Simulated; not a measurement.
## One crystal, many levels of theory: GaN (honeycomb monolayer)

Aim: the gap of GaN (honeycomb monolayer) at several levels of theory on one structure, with the time that each takes.

Main program and level: unnamed code; density functionals, hybrids and G0W0, plane waves, PAW.

## (1) The starting structure

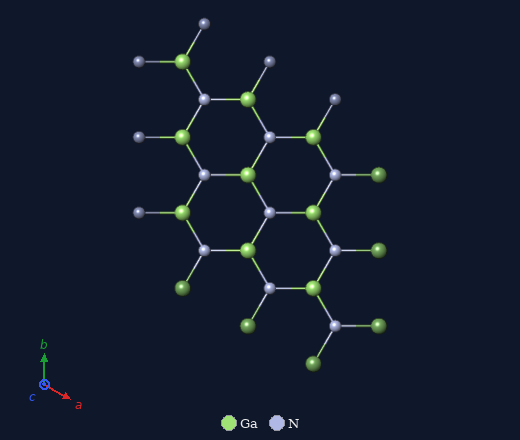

The cell as given, from above (gallium green, nitrogen light blue). 3×3×1 cells are drawn. Some periodic images of atoms are drawn too.

The cell holds 2 atoms: 1 Ga and 1 N. Its edges and angles: a = 3.179 Å, b = 3.179 Å, c = 23.200 Å, α = 90.0°, β = 90.0°, γ = 120.0°. Vacuum lies along c.

The structure was relaxed with PBEsol-D3(BJ). The runs that relaxed it are not among those shown. The Coulomb interaction is cut off across the vacuum.

## (2) PBEsol on the 9×9×1 mesh

Levels along a band path, at the cheap level, show where the edges lie and whether the meshes to come will hold them.

This step: DFT, PBEsol, plane waves, PAW; PAW set soft_1.

Input file input.yaml:

```yaml
crystal:
  lattice:
    - [3.1787519589, 0.0, 0.0]
    - [-1.5893759795, 2.7528799488, 0.0]
    - [0.0, 0.0, 23.2]
  atoms:
    - { symbol: Ga, position: [0.3333333333, 0.6666666667, 0.5] }
    - { symbol: "N", position: [0.6666666667, 0.3333333333, 0.5] }
  periodic: [true, true, false]
kpoints:
  mp_grid: { grid: [9, 9, 1] }
  band_path:
    path:
      - [0, 0, 0]
      - [0.5, 0, 0]
      - [0.3333333333333, 0.3333333333333, 0]
      - [0, 0, 0]
    npoints: 10
hamiltonian:
  xc: pbesol
  pseudopotentials: { kind: paw, paw: { folder: soft_1 }, xc_functional: pbe }
scf:
  occupations: { method: fermi_dirac, width: 0.02 }
  n_extra_bands: 4
output:
  eigenvalues: true
  write_density: true
  write_potential: true
  elf: true
  volumetric_format: npy
```

The run is started by

```console
$ dft run input.yaml --threads 8 --pin off --max-ram 17510MiB --backend cpu --events-out ev --progress --plain --runs-dir out
```

Numbers of over 12 decimals in the logs are rounded to 6 here.

Output:

```text
scf.n_extra_bands = 4 over 9 filled bands (N_el = 18.0): the run solves 13 bands
Engine: dft, aarch64-unknown-linux-gnu
Pseudopotentials: kind: paw
Pseudopotential: Ga, paw, valence charge 13, recommended cutoff 420 eV (normal), soft_1/Ga.paw
Pseudopotential: N, paw, valence charge 5, recommended cutoff 420 eV (normal), soft_1/N.paw
Functional definition: PBEsol
  exchange = pbesol_x
  correlation = pbesol_c
Crystal: 2 atoms, lattice volume = 203.017 Å³
Basis set: ecut = 420 eV, 3989 PW (Γ)
Bands: 13, of which v1, the nominal top of the filled ones, is band 9 counted from 1 (8 counted from 0)
Symmetry: 12 space group operations
Space group: P-6m2 (ITA 187), of the structure as read, at distance tolerance 5.9e-5 Å
k-points: 12 of 81 (time reversal used)
Non-local potential: Ga, projectors of the file, l = 0: 2, l = 1: 2, l = 2: 3, l = 3: 1
Non-local potential: N, projectors of the file, l = 0: 2, l = 1: 2, l = 2: 1
PAW form: soft (Blöchl's): semilocal exchange-correlation on the pseudo side does not see the compensation charge
PAW frozen core: Ga, regenerated for the run's functional, and the local potential with it (the file was generated under x = pbe(κ = 0.804, μ = 0.219515), c = pbe(β = 0.066725))
PAW frozen core: N, regenerated for the run's functional, and the local potential with it (the file was generated under x = pbe(κ = 0.804, μ = 0.219515), c = pbe(β = 0.066725))
PAW one-centre angular grid: Ga, 590 points (default); XC on 64 Gauss nodes
PAW one-centre angular grid: N, 110 points (default); XC on 64 Gauss nodes
Initial density: superposition of atomic densities (neutral atoms: chi_scale 0, normalization atom)
Initial wavefunctions: pseudopotential atomic-orbital guess
Functional: x = pbesol(κ = 0.804, μ = 0.123457), c = pbesol(β = 0.046)
SCF iter   1: F=—  HF=-4124.590751 eV  |F-HF|=—  |Δ(HF+E_count)|=         —  Δρ=5.95e-2  dr2=9.37e0  ethr=3.10e-3  ⟨swp⟩=8.6  Hψ=1300  notcnv=0
preconditioner: auto → none  [insulator: Δε(μ)=4.419 eV  Ē_g=17.059 eV  σ=0.020 eV  W_gap=1.00  n_scr=12 (ndim 8)  ℏωp=11.1 eV  f_vac=0.785  D(μ)=0.00/eV (n_scr^D=0)  ε∞_Penn≈1.4]
SCF iter   2: F=—  HF=-4122.863819 eV  |F-HF|=—  |Δ(HF+E_count)|=    1.73e0  Δρ=4.50e-2  dr2=3.49e0  ethr=3.10e-3  ⟨swp⟩=4.0  Hψ=525  notcnv=0
SCF iter   3: F=—  HF=-4121.976904 eV  |F-HF|=—  |Δ(HF+E_count)|=   8.87e-1  Δρ=9.50e-3  dr2=1.07e-1  ethr=3.10e-3  ⟨swp⟩=2.9  Hψ=455  notcnv=0
SCF iter   4: F=—  HF=-4121.974026 eV  |F-HF|=—  |Δ(HF+E_count)|=   2.88e-3  Δρ=3.47e-3  dr2=1.93e-2  ethr=5.95e-4  ⟨swp⟩=4.3  Hψ=398  notcnv=0
SCF iter   5: F=—  HF=-4121.962522 eV  |F-HF|=—  |Δ(HF+E_count)|=   1.15e-2  Δρ=1.14e-3  dr2=3.47e-3  ethr=1.07e-4  ⟨swp⟩=3.3  Hψ=427  notcnv=0
SCF iter   6: F=—  HF=-4121.961451 eV  |F-HF|=—  |Δ(HF+E_count)|=   1.07e-3  Δρ=4.47e-4  dr2=3.70e-4  ethr=1.93e-5  ⟨swp⟩=3.2  Hψ=274  notcnv=0
SCF iter   7: F=—  HF=-4121.961375 eV  |F-HF|=—  |Δ(HF+E_count)|=   7.60e-5  Δρ=7.99e-5  dr2=1.35e-5  ethr=2.06e-6  ⟨swp⟩=2.9  Hψ=331  notcnv=0
SCF iter   8: F=—  HF=-4121.961359 eV  |F-HF|=—  |Δ(HF+E_count)|=   1.57e-5  Δρ=1.28e-5  dr2=2.50e-7  ethr=7.50e-8  ⟨swp⟩=3.4  Hψ=341  notcnv=0
SCF iter   9: F=-4121.961359 eV  HF=-4121.961359 eV  |F-HF|=1.39e-8  |Δ(HF+E_count)|=   8.12e-8  Δρ=2.55e-6  dr2=9.81e-9  ethr=5.56e-10  ⟨swp⟩=6.7  Hψ=873  notcnv=0
SCF 1 converged in 9 iterations: F = -4121.961359 eV  dr2 = 9.81e-9
[...]
NSCF: frozen V_eff on 31 k-points
WARN: The output density's exchange-correlation potential varies sharply where the density is thin. Do not read a vacuum level from v_tot or v_xc, or from such a field of the output density. On a cell that repeats whose density bears no net charge and no dipole along the vacuum's axis use v_es (v_loc + v_h of the components); under efield.dipole_correction with no amplitude use v_es + v_field, which holds any externa [...]
SCF converged after 9 iterations
Free energy (F): -4121.961359 eV
Harris-Foulkes:  -4121.961359 eV  (|F-HF|=1.39e-8)
Internal energy: -4121.961359 eV  (E = F + TS)
E sigma→0 (E₀):  -4121.961359 eV
Fermi energy:    -4.206346 eV
--- Per-component energies (eV) ---
  E_band       = -270.907151
  E_kinetic    = 238.879631
  E_local      = -19141.703546  (includes V_loc(G=0)·N_el)
  E_nonlocal   = -54.953807
  E_hartree    = 9624.014114
  E_xc         = -120.341810
  E_vxc        = -129.189359  (∫ρ·V_xc dr)
  E_paw        = -2077.967780  (= ΣΔE_a)
  E_vpaw       = -431.972039  (= ΣTr[D̂ρ^β])
  E_aug_tail   = 0.000615  (compensation charges beyond the density's cutoff)
  E_ewald      = 7409.220146
  E_core_change = 0.891078  (= ΣΔE_core)
  E_smearing   = -0.000000  (= −TS)
  E_closure    = -0.000000  (closes the sum)
  Σ components = -4121.961359   (vs F -4121.961359, Δ=0.00e0)
--- Band table (eV; the first three rows and the last of 12) ---
  k-point 0: bands = [... 5 lower, -17.7846, -8.0811, -5.6261, -5.6261, -3.0368, -0.4600 (-0.4647°), -0.0707, 0.6363]
  k-point 1: bands = [... 5 lower, -17.7211, -7.8796, -6.6348, -5.8847, -2.3399, -0.2922 (-0.2953°), 0.2345, 0.8314]
  k-point 2: bands = [... 5 lower, -17.5103, -8.4376, -7.3140, -6.4825, -1.3023, 0.0543 (0.0539°), 1.0131, 1.3815]
  k-point 11: bands = [... 5 lower, -16.1978, -11.0186, -9.7959, -5.3898, -0.2625, 2.2331, 3.5368, 4.0700]
  ° read free of the cell's end (the report's vacuum.weakly_bound_levels)
```

Elapsed: 1.5 s, on 8 threads of Arm Neoverse V1, shared host; peak memory 0.5 GiB; 9.3 s of CPU time.

The column dr2 measures how far the density is from self-consistency, as an energy; F and HF (Harris–Foulkes) agree once it is small.

Numbers from this step:

```
filled bands                    : 9
gap                             : 2.353 eV
valence top at                  : K
conduction bottom at            : Γ
least direct gap                : 2.589 eV
cell height                     : 23.2 Å
thickness between outer atoms   : 0 Å
ionisation potential (top face) : 5.390 eV
electron affinity (top face)    : 3.037 eV
```

The gap is indirect, with the least direct gap 0.24 eV higher.

## (3) PBEsol+SOC on the 9×9×1 mesh

The many-body steps leave out spin-orbit coupling, so its effect is taken from a two-component run, with twice the bands.

This step: DFT, PBEsol with spin-orbit coupling, plane waves, PAW; PAW set soft_1.

Input file input.yaml:

```yaml
crystal:
  lattice:
    - [3.1787519589, 0.0, 0.0]
    - [-1.5893759795, 2.7528799488, 0.0]
    - [0.0, 0.0, 23.2]
  atoms:
    - { symbol: Ga, position: [0.3333333333, 0.6666666667, 0.5] }
    - { symbol: "N", position: [0.6666666667, 0.3333333333, 0.5] }
  periodic: [true, true, false]
kpoints:
  mp_grid: { grid: [9, 9, 1] }
  band_path:
    path: [[0.0, 0.0, 0.0], [0.5, 0.0, 0.0], [0.3333333333, 0.3333333333, 0.0]]
    npoints: 1
hamiltonian:
  xc: pbesol
  pseudopotentials: { kind: paw_fr, paw: { folder: soft_1 }, xc_functional: pbe }
scf:
  occupations: { method: fixed }
  n_extra_bands: 8
magnetization:
  noncollinear: true
  spin_orbit: true
output:
  eigenvalues: true
```

Output:

```text
[...]
non-collinear run that drives no moment, with spin-orbit: no starting moment large enough to seed its density (crystal.atoms[].spin), no starting occupations that ask for one, no magnetisation constraint and no magnetic field, so the semilocal B_xc is pinned to zero
Crystal: 2 atoms, lattice volume = 203.017 Å³
Basis set: ecut = 420 eV, 3989 PW (Γ)
Bands: 26, of which v1, the nominal top of the filled ones, is band 18 counted from 1 (17 counted from 0)
Symmetry: 12 space group operations + 12 with time reversal
[...]
k-points: 12 of 81 (time reversal used)
Projection manifold: j_resolved (fully-relativistic pseudo-atomic orbitals)
[...]
Magnetization: |M| = 0.0000 μB,  M = (+0.0000, +0.0000, +0.0000) μB
Absolute magnetization: 0.0000 μB (∫|m|)
  site 0: m = (+0.0000, +0.0000, +0.0000) μB, |m| = 0.0000 μB  (R = 0.76 Å)
  site 1: m = (+0.0000, +0.0000, +0.0000) μB, |m| = 0.0000 μB  (R = 0.76 Å)
Free energy (F): -4122.037790 eV
[...]
Internal energy: -4122.037790 eV  (E = F + TS)
E sigma→0 (E₀):  -4122.037790 eV
Fermi energy:    -5.385930 eV
[...]
--- Band table (eV; the first three rows and the last of 12) ---
  k-point 0: bands = [... 14 lower, -5.6319, -5.6319, -5.6210, -5.6210, -3.0365, -3.0365, -0.4600 (-0.4648°), -0.4600 (-0.4648°), ... 4 higher]
  k-point 1: bands = [... 14 lower, -6.6350, -6.6350, -5.8849, -5.8849, -2.3399, -2.3399, -0.2923 (-0.2954°), -0.2923 (-0.2954°), ... 4 higher]
  k-point 2: bands = [... 14 lower, -7.3147, -7.3147, -6.4828, -6.4828, -1.3024, -1.3024, 0.0540 (0.0536°), 0.0540 (0.0536°), ... 4 higher]
  k-point 11: bands = [... 14 lower, -9.8298, -9.7641, -5.3936, -5.3859, -0.2651, -0.2639, 2.2290, 2.2374, ... 4 higher]
  ° read free of the cell's end (the report's vacuum.weakly_bound_levels)
[key lines of the parts left out:]
SCF converged after 8 iterations
```

Elapsed: 4 s, on 8 threads; peak memory 1.1 GiB.

Numbers from this step:

```
gap                             : 2.349 eV
valence top at                  : K
conduction bottom at            : Γ
least direct gap                : 2.585 eV
cell height                     : 23.2 Å
thickness between outer atoms   : 0 Å
ionisation potential (top face) : 5.386 eV
electron affinity (top face)    : 3.036 eV
```

The gap is that of PBEsol.

## (4) HSE06 on the 6×6×1 mesh

HSE06 mixes in a quarter of exact exchange at short range. Exchange couples all pairs of k points, which makes a full band path dear, so levels are read on the mesh and at chosen points.

This step: DFT, HSE06, plane waves, PAW; PAW set soft_1.

input.yaml, the sections that differ from step 3:

```yaml
kpoints:
  mp_grid: { grid: [6, 6, 1] }
  band_path:
    path: [[0.0, 0.0, 0.0], [0.5, 0.0, 0.0], [0.3333333333, 0.3333333333, 0.0]]
    npoints: 1
hamiltonian:
  xc: hse06
  pseudopotentials: { kind: paw, paw: { folder: soft_1 } }
scf:
  occupations: { method: fixed }
  n_extra_bands: 4
# crystal, output: as in step 3
# magnetization: removed
```

Output:

```text
[...]
davidson cushion auto → on  (no smearing: the cushion is to keep the highest requested band from converging to the state above it; pin scf.eigensolver.cushion to override)
Crystal: 2 atoms, lattice volume = 203.017 Å³
Basis set: ecut = 420 eV, 3989 PW (Γ)
Bands: 13, of which v1, the nominal top of the filled ones, is band 9 counted from 1 (8 counted from 0)
[... 1 set-up line as in the run before ...]
[...]
k-points: 7 of 36 (time reversal used)
[...]
--- Band table (eV; the first three rows and the last of 7) ---
  k-point 0: bands = [... 5 lower, -20.1853, -8.8214, -6.1772, -6.1772, -2.4142, -0.3258, 0.0772, 0.7360]
  k-point 1: bands = [... 5 lower, -19.9823, -8.3454, -8.1220, -6.7384, -1.2754, 0.1016, 0.7503, 1.1962]
  k-point 2: bands = [... 5 lower, -19.3259, -11.0206, -7.7136, -7.1655, 0.2684, 0.5929, 2.2108, 2.4309]
  k-point 6: bands = [... 5 lower, -18.3701, -11.8128, -10.5644, -5.9915, 0.5153, 3.2977, 4.0483, 4.8342]
  the weakly bound empty levels are not read free of the cell's end (exact_exchange)
[key lines of the parts left out:]
Free energy (F): -4167.601817 eV
Fermi energy:    -5.991466 eV
```

Elapsed: 15 s, on 8 threads; peak memory 2.1 GiB.

This step gave:

```
gap                             : 3.577 eV
valence top at                  : K
conduction bottom at            : Γ
least direct gap                : 3.763 eV
ionisation potential (top face) : 5.991 eV
electron affinity (top face)    : 2.414 eV
```

The gap stands +1.22 eV against PBEsol.

## (5) G0W0@PBEsol, 6×6×1 mesh, 299 empty bands, screening to 75 eV, PAW set soft_1 files

G0W0 replaces the xc potential by the self-energy, built once from these orbitals. Only a window of levels is corrected, while the sums run over the empty bands that the input names. This step takes PAW set soft_1 files.

This step: G0W0 on PBEsol, plane waves, PAW; PAW set soft_1.

Input file input.yaml:

```yaml
crystal:
  lattice:
    - [3.1787519589, 0.0, 0.0]
    - [-1.5893759795, 2.7528799488, 0.0]
    - [0.0, 0.0, 23.2]
  atoms:
    - { symbol: Ga, position: [0.3333333333, 0.6666666667, 0.5] }
    - { symbol: "N", position: [0.6666666667, 0.3333333333, 0.5] }
  periodic: [true, true, false]
kpoints:
  mp_grid: { grid: [6, 6, 1] }
hamiltonian:
  xc: pbesol
  pseudopotentials: { kind: paw, paw: { folder: soft_1 }, xc_functional: pbe }
scf:
  occupations: { method: fixed }
  convergence: { dr2_threshold: 1.0e-10 }
gw:
  n_empty_bands: 299
  ecut_chi: 75.0
  qp_bands: [v2, c2]
  qp_kpoints: band_edges
  screening: { model: contour_deformation }
```

Output:

```text
[...]
Crystal: 2 atoms, lattice volume = 203.017 Å³
Basis set: ecut = 420 eV, 3989 PW (Γ)
Bands: 13, of which v1, the nominal top of the filled ones, is band 9 counted from 1 (8 counted from 0)
[... 1 set-up line as in the run before ...]
[...]
k-points: 7 of 36 (time reversal used)
[...]
5    11      1.0178    -8.4638    -3.7140   -13.4760  0.7723     2.3785     2.3158  root
     6     8     -9.7909   -20.2172     3.7763   -15.3927  0.7035   -10.8893   -10.8391  root
     6     9     -5.3850   -21.1702     3.0440   -17.1578  0.7388    -6.3808    -6.3534  root
     6    10     -0.2609    -5.3374    -3.5377    -9.9259  0.7941     0.8222     0.7899  root
     6    11      2.2372    -9.4475    -4.4126   -15.3048  0.7358     3.7943     3.6818  root ?
[key lines of the parts left out:]
SCF converged after 10 iterations
Free energy (F): -4121.957647 eV
Fermi energy:    -5.385036 eV
```

Run time: 35 s. Hardware: 8 threads; peak memory 2.9 GiB.

This step gave:

| Property | Result |
| --- | --- |
| bands summed | 308 |
| plane waves in the screening matrix | 297 |
| G0W0 gap on the mesh | 4.410 eV |
| k of the valence top | 0.3333, 0.3333, 0 |
| k of the conduction bottom | 0, 0, 0 |
| starting gap on the mesh | 2.351 eV |
| least direct G0W0 gap on the computed points | 4.646 eV |

The gap on the mesh goes from 2.35 eV to 4.41 eV, a correction of +2.06 eV. Between the two edge states, bare exchange in place of the xc potential would open the gap by 7.95 eV, and correlation takes back 5.89 eV.

## (6) All levels together

Times are wall times on 8 threads of Arm Neoverse V1, shared host, good to a factor of about two. G0W0 rows are gaps on the mesh, lowered by the amount that the mesh misses the start's edges, a rough step that assumes the same correction there, and left as they are where G0W0 moved an edge. Each GW time includes its own self-consistent start, and the row with a band path holds that path's cost.

| level | mesh | empty bands, cutoff | gap (eV) | least direct gap (eV) | time |
| --- | --- | --- | --- | --- | --- |
| PBEsol | 9×9×1 | - | 2.35 | 2.59 | 1.5 s |
| PBEsol+SOC | 9×9×1 | - | 2.35 | 2.58 | 4 s |
| HSE06 | 6×6×1 | - | 3.58 | 3.76 | 15 s |
| G0W0@PBEsol | 6×6×1 | 299, 75 eV | 4.41 | - | 35 s |

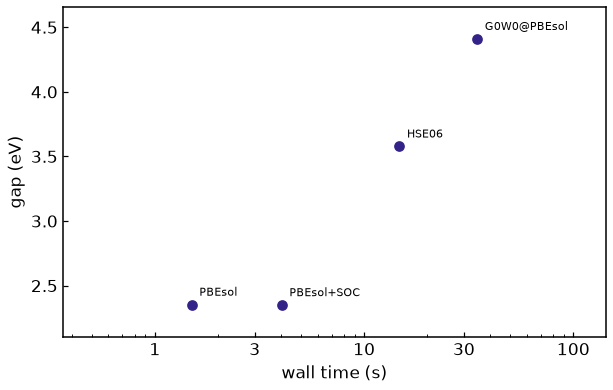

Gap against wall time for each level.

## (7) Summary of results

```yaml
pbesol: 2.35 eV
pbesol_soc: 2.35 eV
hse06: 3.58 eV
g0w0_pbesol: 4.41 eV (308 bands)
how_g0w0_is_read: gap on the mesh, lowered by the amount that the mesh misses the start's edges, a rough step that assumes the same correction there
known_limits: not at the basis limit; coarse mesh for a sheet; no spin-orbit coupling
```

In words: No functional comes within 0.25 eV of G0W0@PBEsol. Of the functionals, HSE06 lies nearest G0W0@PBEsol (−0.83 eV), at 0.42 times its time. Spin-orbit coupling changes the PBEsol gap by −0.004 eV; only rows marked SOC hold it. Bands and cutoff are finite, so the gap is not at the basis limit. The miss can reach some tenths of an eV and take either sign; the mesh is an error of its own. The mesh in the plane is coarse for a sheet; gap and any exciton binding can still move on denser ones.

[Paths, hosts, dates, memory and timing lines, banners, echoed tables and standing remarks are left out of the program output.]

[Logs are printed without paths, hosts, clocks, repeated set-up lines and the standing remarks that a program may print on its own settings, such as how far it seeks lower states.]

[Runs of the session that timed out or met a known fault of the program may be left out.]

[Cells called generated may have been cut or substituted from an entry of the Crystallography Open Database or the Materials Project.]

[Hosts, paths, dates, database ids (printed as entryN), source tags and the programs' standing remarks are cut or masked in the printed files.]
